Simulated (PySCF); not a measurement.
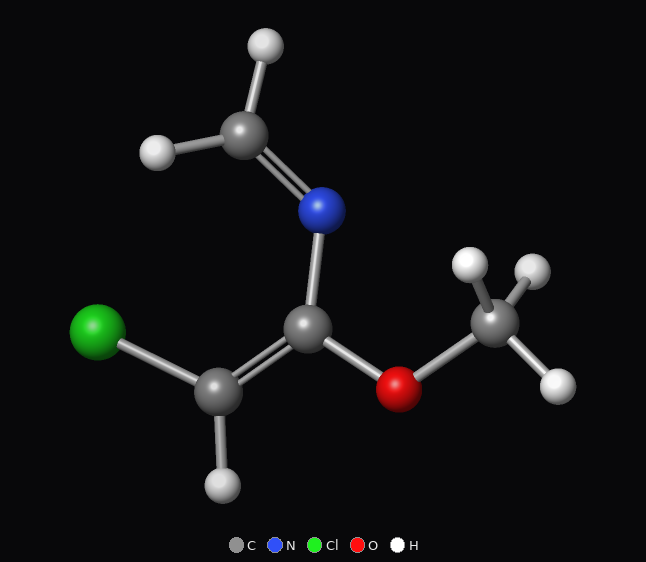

The picture shows a molecular structure as a ball-and-stick model.

The computed structure is the end point of a GFN2-xTB optimisation. No frequency run is at hand to confirm it as a minimum.

Count the atoms of each element.

Answer. C₄H₆ClNO, 13 atoms: 4 carbon, 6 hydrogen, 1 chlorine, 1 nitrogen and 1 oxygen.

Describe its rings.

Answer. It has no ring.

Which point group does it belong to?

Answer. C1.

Give a SMILES string for it.

Answer. C=N/C(=C\Cl)OC

The parts below concern this one geometry. Atoms keep their numbers from picture to picture.

**Shape**

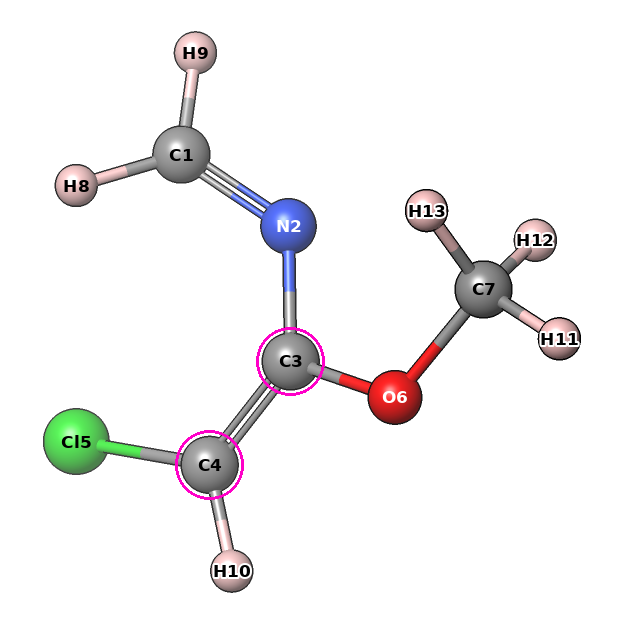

Depth is shown by fading: the farther an atom, the more it takes the colour of the background. Circles mark the stereogenic atoms. No frequency run is at hand to confirm it as a minimum.

What are the Cahn–Ingold–Prelog descriptors?

Answer. C3=C4: E.

**Dipole moment**

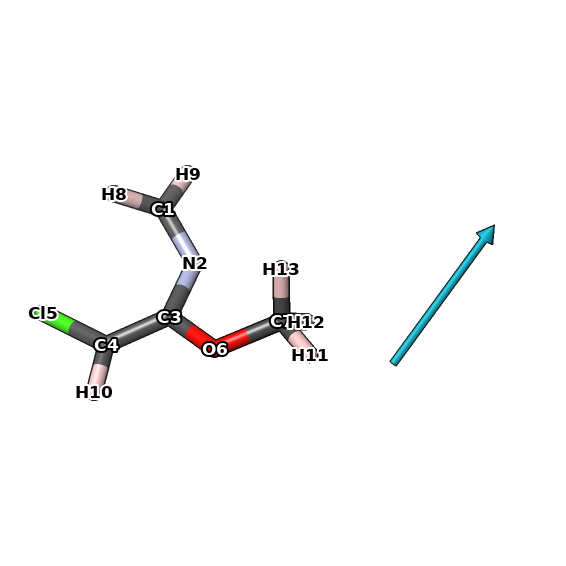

The arrow beside the molecule shows the direction of the dipole moment, from the negative to the positive end (its length means nothing). No frequency run is at hand to confirm it as a minimum. Level of theory: CAM-B3LYP/def2-SVPD, gas phase (PySCF 2.14.0).

How large is the dipole moment?

Answer. 2.25 D; it points from the side of H10 to the side of H9, H13 (the outermost atoms at the two ends).

**Excitation**

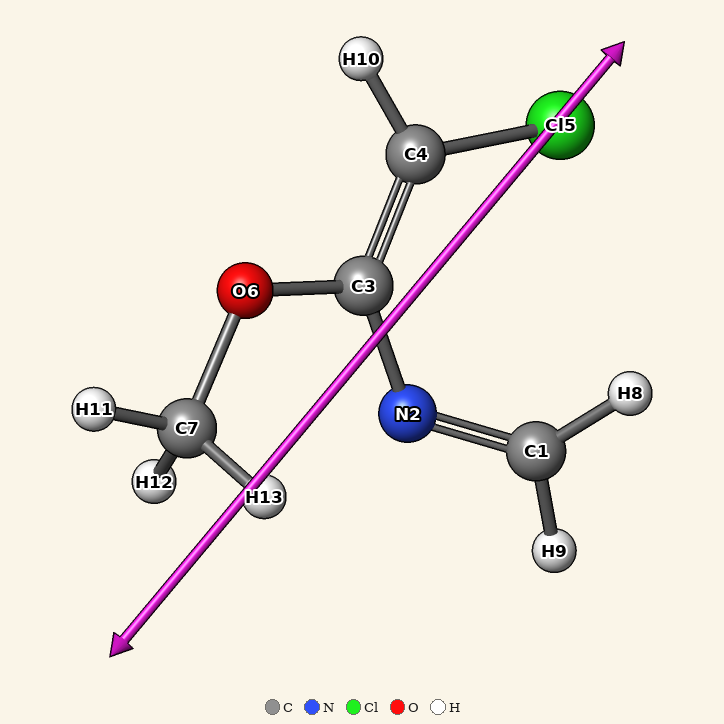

The double arrow shows the direction of the transition dipole to excited singlet state 7 (its length means nothing). No frequency run is at hand to confirm it as a minimum. Properties computed with TDDFT CAM-B3LYP/def2-SVPD, vertical, gas phase, core orbitals frozen in the response (PySCF 2.14.0).

Where does the transition lie, and how strong is it?

Answer. 6.88 eV (180 nm), oscillator strength 0.029, of mixed character, with the largest part HOMO → LUMO+3 (weight 0.41); transition dipole 1.05 D.

**Polarisability**

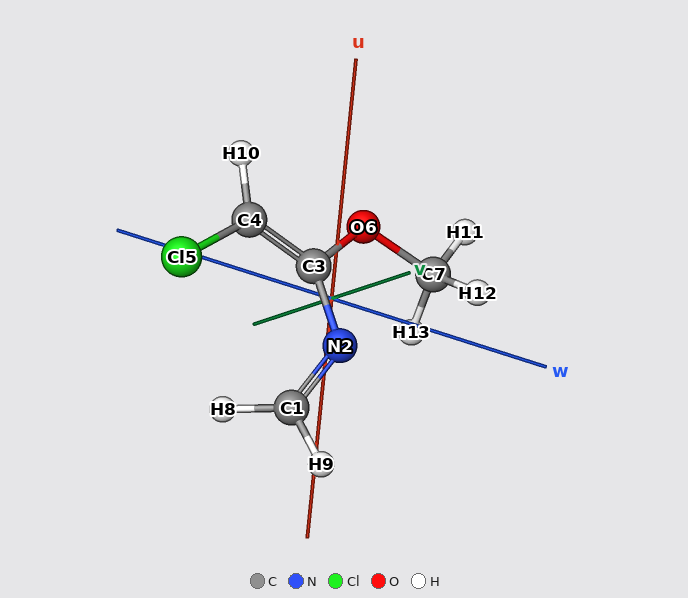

The lines u, v and w are the principal axes of the static dipole polarisability. No frequency run is at hand to confirm it as a minimum. Computed with CAM-B3LYP/def2-SVPD (PySCF 2.14.0).

Along which axis is the molecule most polarisable, and along which least?

Answer. Most along w (close to the long direction Cl5···C7), least along v.

Give the three principal values.

Answer. u 81.4, v 52.5, w 97.6 bohr³; mean 77.2, anisotropy 39.6 bohr³.

Run time: the TDDFT CAM-B3LYP/def2-SVPD run behind this (13 atoms in its input) took 66 s (wall time) on one thread of AMD EPYC, with a peak memory of 0.89 GiB. The host was shared, so the time is rough.
